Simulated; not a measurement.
# interstitial Li in Si: molecular dynamics, part 3 of 3

Aim: see whether the interstitial stays in its void or moves on. The start is relaxed first. Runs: 180 steps of 1 fs under a Langevin thermostat at 600 K; 110 steps of 1.5 fs at constant energy, with velocities drawn for 840 K. The host cell (diamond) has 16 atoms; the extra atom is the last.

DFT PBE, plane waves, PAW, scalar-relativistic, collinear spin. Earlier steps stand in the parts before.

### 8 Run 2

110 steps of 1.5 fs at constant energy, with velocities drawn for 840 K, starting from the last frame of an earlier run, with new velocities.

Contents of input.yaml:

```yaml
accuracy: low
crystal:
  lattice:
    - [0.0, 5.43, 5.43]
    - [5.43, 0.0, 5.43]
    - [5.43, 5.43, 0.0]
  atoms:
    - { symbol: Si, position: [0.01193614, 0.01496799, -0.0234487] }
    - { symbol: Si, position: [0.14532588, 0.12705937, 0.13587191] }
    - { symbol: Si, position: [0.0033812, -0.02307467, 0.51988439] }
    - { symbol: Si, position: [0.16544984, 0.11054248, 0.61037815] }
    - { symbol: Si, position: [0.02913117, 0.48383722, -0.01752977] }
    - { symbol: Si, position: [0.12722967, 0.64904579, 0.07729385] }
    - { symbol: Si, position: [0.03170893, 0.50022208, 0.44315072] }
    - { symbol: Si, position: [0.14668989, 0.59558592, 0.59746567] }
    - { symbol: Si, position: [0.50716161, 0.00532252, 0.01371844] }
    - { symbol: Si, position: [0.62436726, 0.11344993, 0.15557758] }
    - { symbol: Si, position: [0.53315792, -0.0406173, 0.52309608] }
    - { symbol: Si, position: [0.63128683, 0.11340841, 0.64574738] }
    - { symbol: Si, position: [0.49677759, 0.49720491, -0.01289071] }
    - { symbol: Si, position: [0.64887769, 0.61678461, 0.09453636] }
    - { symbol: Si, position: [0.5383374, 0.49648541, 0.47722666] }
    - { symbol: Si, position: [0.65288251, 0.59580336, 0.62603165] }
    - { symbol: Li, position: [0.77235126, 0.2470671, 0.75264321], spin: 1.0 }
magnetization:
  spin_polarized: true
basis:
  ecutwfc: 420.0
kpoints:
  mp_grid: { grid: [2, 2, 2] }
hamiltonian:
  xc: pbe
  pseudopotentials: { kind: paw, paw: { folder: soft_1 } }
scf:
  occupations: { method: fermi_dirac, width: 0.05 }
  lower_state_search: "off"
md:
  timestep: 1.5
  n_steps: 110
  ensemble: nve
  temperature: 840.0
  initial_velocities: maxwell_boltzmann
  seed: 202554
```

Run with:

```
dft run input.yaml --threads 1 --pin off --max-ram 3072MiB --backend cpu --events-out ev --progress --plain --runs-dir out
```

The log of the run, shortened:

```text
Warning: md: disabling space-group detection — thermal motion breaks the input geometry's symmetry, so no spatial operation reduces the k-mesh or symmetrises the density; time reversal is kept, so that k and −k are solved as one point where they differ and the mesh holds both, and exact [...]
Warning: RAYON_NUM_THREADS=1 ignored (pool sized by the plan → 1); use --threads N
[...]
Pseudopotentials: kind: paw
Pseudopotential: Si, paw, valence charge 4, recommended cutoff 420 eV (normal), <dir>
Pseudopotential: Li, paw, valence charge 3, recommended cutoff 420 eV (normal), <dir>
Functional definition: PBE
[...]
Crystal: 17 atoms, lattice volume = 320.206 Å³
[...]
WARN: the starting moments were not kept: the SCF closed with an absolute magnetisation of 2.8e-5 μB, where they sum to 1 μB in size (1 site). That is at most 0.1 of that sum. Measured as dr2_m measures the in/out step, that magnetisation stands 1.2e-11 eV from none, at or under the [...]
md step     0: t =     0.00 fs  T =   840.0 K  F+E_penalty+E_count = -10374.48949990 eV  E_kin = 1.737254 eV  conserved = -10372.75224551 eV  (14 SCF iters)
[...]
Starting moments: Σ|m| = 1 μB on 1 of 17 sites; this step starts from the density that it was given
[...]
spin=Collinear: Kerker preconditioning applied to the charge; magnetization (m = ρ↑ − ρ↓) channel mixes plain (no charge-response kernel on spin).
[...]
SCF iter   3: F=—  HF=-10374.429634 eV  |F-HF|=—  |Δ(HF+E_count)|=   1.94e-2  Δρ=4.95e-5 (↑4.71e-5 ↓4.95e-5)  dr2=3.75e-5  dr2_m=2.14e-6  M=-0.000 μB ∫|m|=0.001 μB  β_m=0.77  ethr=5.03e-6  ⟨swp⟩=2.2  Hψ=1352  notcnv=0
```

### 9 The log goes on: dynamics from the last frame of the run before

Output, continued, shortened:

```text
SCF iter   4: F=—  HF=-10374.429656 eV  |F-HF|=—  |Δ(HF+E_count)|=   2.20e-5  Δρ=1.66e-5 (↑1.65e-5 ↓1.66e-5)  dr2=8.92e-6  dr2_m=7.55e-8  M=-0.000 μB ∫|m|=0.000 μB  β_m=0.88  ethr=5.60e-8  ⟨swp⟩=2.0  Hψ=1361  notcnv=0
[...]
md step     1: t =     1.50 fs  T =   811.2 K  F+E_penalty+E_count = -10374.42965545 eV  E_kin = 1.677593 eV  conserved = -10372.75206240 eV  (7 SCF iters)
[...]
  atom   4  Si     0.25553352     1.29873518     1.23912255
  atom   5  Si    -1.22819394    -0.58943713    -0.68543967
  atom   6  Si     2.37194383     1.01873564     0.68119541
  atom   7  Si    -0.60650138    -0.79741805     0.78702675
  atom   8  Si    -0.97916350     0.60533149    -0.86694887
[...]
--- MD trajectory: 110 steps, t = 0.0 → 165.0 fs ---
  final state: T = 816.8 K   F+E_penalty+E_count = -10374.44084356 eV   E_kin = 1.689374 eV
  conserved energy: peak-to-peak 2.528e-3 eV (1.487e-4 eV/atom) over 165.0 fs
```

Run time: 21 min. Hardware: 1 thread of Arm Neoverse V2, shared host; peak memory 0.65 GiB.

### 10 Frames and traces

The trajectory, every 8 steps (energies from step 0); msd is the mean square displacement from the start, the centre of mass held:

```
time (fs)  T (K)  potential energy change (meV/atom)  total energy change (meV/atom)  msd Si (Å²)  msd Li (Å²)
      0.0    840                                 0.0                            0.00        0.000        0.000
     12.0    601                                29.2                            0.12        0.008        0.038
     24.0    703                                16.7                            0.04        0.023        0.089
     36.0    835                                 0.7                            0.03        0.040        0.104
     48.0    754                                10.6                            0.05        0.057        0.106
     60.0    622                                26.6                            0.11        0.072        0.040
     72.0    810                                 3.6                           -0.01        0.082        0.005
     84.0    709                                16.0                            0.09        0.095        0.050
     96.0    705                                16.5                            0.02        0.111        0.058
    108.0    725                                14.0                            0.05        0.127        0.089
    120.0    687                                18.7                            0.08        0.138        0.147
    132.0    711                                15.8                            0.06        0.145        0.121
    144.0    762                                 9.5                            0.05        0.147        0.076
    156.0    740                                12.3                            0.08        0.143        0.087
    165.0    817                                 2.9                            0.05        0.138        0.157
```

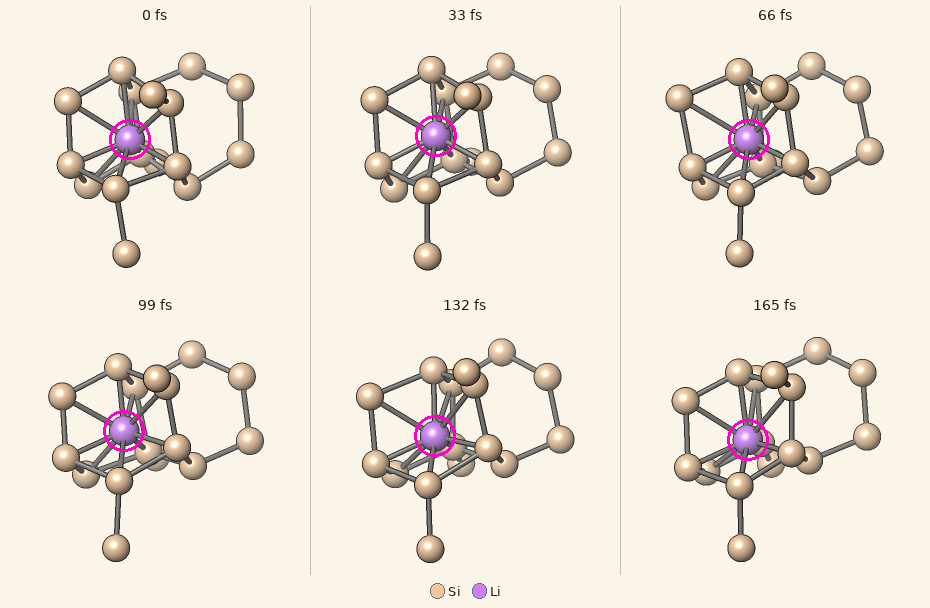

The system at six times, viewed from a free direction. Each atom of the cell is drawn once, at one copy chosen for all pictures, so bonds across the cell's faces may be missing. Atoms are followed across the cell's faces. Sticks are the contacts of the first frame, kept unless stretched by 40 %.

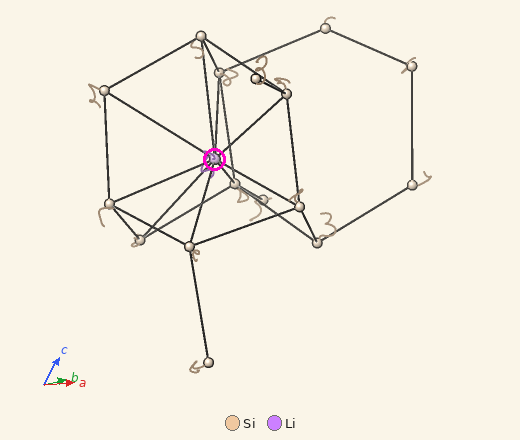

The track of every atom over the whole run, drawn from its starting place (pale balls).

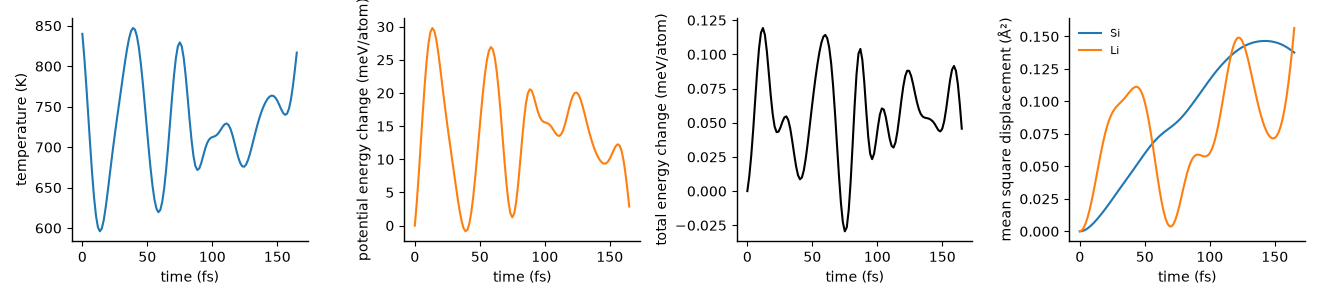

Traces against time; each panel has its own scale.

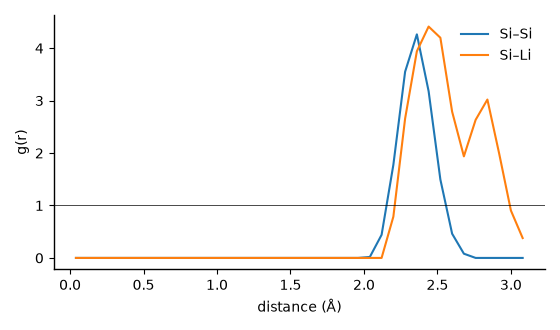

Pair distribution functions over the second half of the run, in bins of 0.08 Å, lightly smoothed, out to 3.1 Å.

First peaks of g(r) (not always the tallest), and, where a minimum follows, the mean number of second-named atoms round a first-named one up to the next minimum:

```
 pair  peak (Å)  height  minimum (Å)  neighbours
Si–Si      2.36     4.3         2.76         4.0
Si–Li      2.44     4.4            -           -
```

### 11 Frames from the trajectory

Positions (Å) and forces (eV/Å):

```xyz
17
Lattice="0.000 5.430 5.430 5.430 0.000 5.430 5.430 5.430 0.000" Properties=species:S:1:pos:R:3:forces:R:3 pbc="T T T" time_fs=27.0 T=739 dE=0.2094
Si    0.084    0.012    0.025   -1.436   -1.038   -0.579
Si    1.262    1.343    1.273    2.460    1.345    1.661
Si    2.686    2.830   -0.077    0.012   -0.260    0.869
Si    4.017    4.238    1.518   -0.799    0.189   -0.853
Si    2.631   -0.070    2.790   -1.386    0.490   -0.071
Si    3.847    1.192    4.336    0.945    0.365   -1.665
Si    5.160    2.755    2.847   -0.073   -0.327    1.372
Si    6.557    4.134    4.190    0.223    0.054   -0.462
Si    0.066    2.823    2.715    0.047   -0.166   -1.325
Si    1.520    4.186    3.995   -0.390    0.838   -0.323
Si    2.692    5.824    2.806   -0.351   -1.935   -1.388
Si    4.195    6.831    4.007   -0.599    1.098    0.894
Si    2.537    2.713    5.409    0.093   -0.352    1.168
Si    3.867    3.986    6.835    0.269   -0.011    0.534
Si    5.113    5.453    5.560    1.711   -0.130    0.308
Si    6.569    6.899    6.955   -0.536   -0.213   -0.917
Li    5.379    8.365    5.244   -0.191    0.051    0.777
17
Lattice="0.000 5.430 5.430 5.430 0.000 5.430 5.430 5.430 0.000" Properties=species:S:1:pos:R:3:forces:R:3 pbc="T T T" time_fs=55.5 T=635 dE=0.4252
Si    0.010    0.016   -0.135    0.015    1.105    0.716
Si    1.498    1.323    1.301   -1.939   -0.654   -0.434
Si    2.675    2.799    0.128    0.558    0.461   -1.096
Si    3.954    4.255    1.396    1.059   -0.375    0.314
Si    2.449   -0.140    2.706    2.193    1.142    1.011
Si    3.948    1.409    4.171   -1.829   -0.926    0.194
Si    5.185    2.889    3.014    0.772    0.438   -1.207
Si    6.720    4.223    4.305   -0.449   -1.489   -0.325
Si    0.084    2.779    2.445    0.355   -0.395    2.373
Si    1.462    4.222    3.955   -0.540   -1.547    0.110
Si    2.732    5.569    2.670   -0.743    1.881    0.690
Si    4.078    6.901    4.134    0.013   -0.496   -1.279
Si    2.481    2.737    5.609   -0.122   -0.820   -1.042
Si    3.905    3.995    6.881   -0.371    0.555   -0.402
Si    5.244    5.368    5.550   -0.790    1.137    0.349
Si    6.413    6.784    7.007    1.020    0.472    0.276
Li    5.242    8.445    5.443    0.799   -0.489   -0.246
17
Lattice="0.000 5.430 5.430 5.430 0.000 5.430 5.430 5.430 0.000" Properties=species:S:1:pos:R:3:forces:R:3 pbc="T T T" time_fs=82.5 T=734 dE=0.2195
Si   -0.101    0.177   -0.170    0.260   -0.792   -0.358
Si    1.417    1.244    1.277   -0.169    0.280    0.317
Si    2.769    2.799    0.139   -0.035   -0.836   -0.046
Si    4.083    4.254    1.341   -0.084    0.863    0.572
Si    2.662    0.033    2.856   -1.593   -2.137   -1.456
Si    3.749    1.477    3.997    1.976    1.777    1.995
Si    5.308    3.021    2.971   -0.855   -1.248   -0.946
Si    6.781    4.070    4.327   -0.118    1.789   -0.001
Si    0.121    2.646    2.639   -1.728    0.027   -1.012
Si    1.310    4.022    3.934    0.947    1.661    0.856
Si    2.609    5.577    2.633    1.045   -1.143    1.274
Si    3.988    6.932    4.027    0.302   -0.930   -0.026
Si    2.441    2.600    5.624    1.088    0.801   -0.534
Si    3.884    4.073    6.844    0.684   -0.764    0.435
Si    5.269    5.487    5.591   -0.330   -0.261   -0.878
Si    6.464    6.788    7.099   -0.272    0.653   -0.053
Li    5.580    8.148    5.472   -1.117    0.259   -0.141
17
Lattice="0.000 5.430 5.430 5.430 0.000 5.430 5.430 5.430 0.000" Properties=species:S:1:pos:R:3:forces:R:3 pbc="T T T" time_fs=109.5 T=728 dE=0.2318
Si   -0.144    0.203   -0.263    0.661   -0.093    0.358
Si    1.263    1.234    1.300    1.035    0.171    0.516
Si    2.835    2.673    0.103   -1.420    0.714    0.370
Si    4.193    4.394    1.374   -1.465   -0.416   -0.272
Si    2.694   -0.095    2.838   -0.367    1.532   -0.353
Si    3.855    1.704    4.080    0.238   -1.942   -1.483
Si    5.313    2.969    2.790    0.438    1.083    1.560
Si    6.791    4.197    4.328   -0.321   -0.759   -0.151
Si   -0.116    2.588    2.681    1.525    0.608   -0.557
Si    1.294    4.063    4.072   -0.750   -0.490    0.138
Si    2.607    5.424    2.830   -0.424   -0.492   -1.639
Si    3.946    6.756    3.938   -0.090    0.375    1.326
Si    2.528    2.657    5.572   -0.600    1.115    1.206
Si    3.999    4.014    6.874   -0.444    0.486   -0.575
Si    5.212    5.553    5.480    0.919   -0.918    0.947
Si    6.561    6.891    7.149    0.692   -1.318   -1.551
Li    5.270    8.048    5.399    0.372    0.344    0.159
17
Lattice="0.000 5.430 5.430 5.430 0.000 5.430 5.430 5.430 0.000" Properties=species:S:1:pos:R:3:forces:R:3 pbc="T T T" time_fs=138.0 T=744 dE=0.1986
Si   -0.073    0.208   -0.233   -0.296    0.525    1.330
Si    1.316    1.277    1.409   -0.832    0.135   -1.017
Si    2.607    2.690    0.142    0.714    0.688   -0.459
Si    4.026    4.421    1.325    0.561   -1.393   -0.442
Si    2.619   -0.003    2.708    1.235    0.095    1.347
Si    3.998    1.613    3.973   -1.269    0.329    0.212
Si    5.436    3.081    2.831   -0.539   -1.204   -1.325
Si    6.763    4.210    4.277    0.850   -0.145   -0.173
Si   -0.102    2.607    2.647   -0.416    0.043    1.520
Si    1.184    4.044    4.220    0.422   -0.498   -1.614
Si    2.555    5.180    2.774   -0.667    1.808    0.537
Si    3.873    6.626    4.095    0.014    0.474   -0.332
Si    2.558    2.901    5.678    0.354   -1.939   -1.672
Si    4.038    4.096    6.824    0.061    0.425    1.169
Si    5.338    5.454    5.550   -0.043    0.742   -0.393
Si    6.728    6.780    6.905   -0.187    0.476    1.122
Li    5.134    8.210    5.486    0.038   -0.561    0.188
17
Lattice="0.000 5.430 5.430 5.430 0.000 5.430 5.430 5.430 0.000" Properties=species:S:1:pos:R:3:forces:R:3 pbc="T T T" time_fs=165.0 T=817 dE=0.0487
Si   -0.088    0.254    0.006   -1.077   -1.450   -1.534
Si    1.268    1.365    1.392    0.186    0.580    1.449
Si    2.503    2.818    0.117    0.999   -1.474   -0.494
Si    3.913    4.202    1.242    0.256    1.299    1.239
Si    2.720    0.149    2.794   -1.228   -0.589   -0.685
Si    3.911    1.573    3.967    2.372    1.019    0.681
Si    5.483    2.977    2.634   -0.607   -0.797    0.787
Si    6.853    4.190    4.158   -0.979    0.605   -0.867
Si   -0.141    2.585    2.890   -1.325   -0.300   -1.334
Si    1.132    3.957    4.109    0.635    1.450    1.142
Si    2.432    5.294    2.743    1.422   -0.433    0.534
Si    3.802    6.625    4.190    0.090    0.272    0.033
Si    2.687    2.777    5.471   -0.117    0.774    0.685
Si    4.037    4.246    6.944    0.451   -1.827   -0.406
Si    5.472    5.459    5.559   -0.764   -0.256   -0.510
Si    6.853    6.774    6.858   -0.191    1.050   -0.022
Li    5.247    7.964    5.689   -0.123    0.079   -0.698
```

Reading of run 2. The temperature starts at 840 K and averages 723 K in the second half, where it ranges from 672 to 817 K. The total energy strays from its start by at most 0.12 meV/atom, 0.1 % of the mean kinetic energy, which is good for a step of 1.5 fs. No atom gets farther than 0.65 Å from its start, with the drift of the whole removed, against a typical distance of 2.3 Å between sites at the start. The interstitial Li17 strays up to 0.40 Å from where this run began and ends 0.40 Å from it (the host's drift taken out), so it has kept its site.

### 12 Outcome

This closing draws on all 3 parts.

| quantity | value |
| --- | --- |
| relaxation of the start | 2 moves, 0.126 eV lower |
| run 1: length | 180 steps of 1 fs |
| run 1: temperature, first and last step | 565 and 645 K |
| run 1: temperature, second half | mean 631 K, from 404 to 850 K |
| run 1: potential energy, second half | +75 meV/atom from this run's first step |
| run 1: mean square displacement, second half | Li 0.087, Si 0.037 Å² |
| run 2: length | 110 steps of 1.5 fs |
| run 2: temperature, first and last step | 840 and 817 K |
| run 2: temperature, second half | mean 723 K, from 672 to 817 K |
| run 2: potential energy, second half | +14 meV/atom from this run's first step |
| run 2: largest change of the total energy | 0.12 meV/atom |
| run 2: mean square displacement, second half | Si 0.131, Li 0.095 Å² |

Mean temperatures of the second halves: 631 K, 723 K. In the last run: the interstitial Li17 strays up to 0.40 Å from where this run began and ends 0.40 Å from it (the host's drift taken out), so it has kept its site. Averages from a run of 165 fs with 17 atoms are rough. The settings are cheap ones for dynamics (low accuracy level or one k-point).
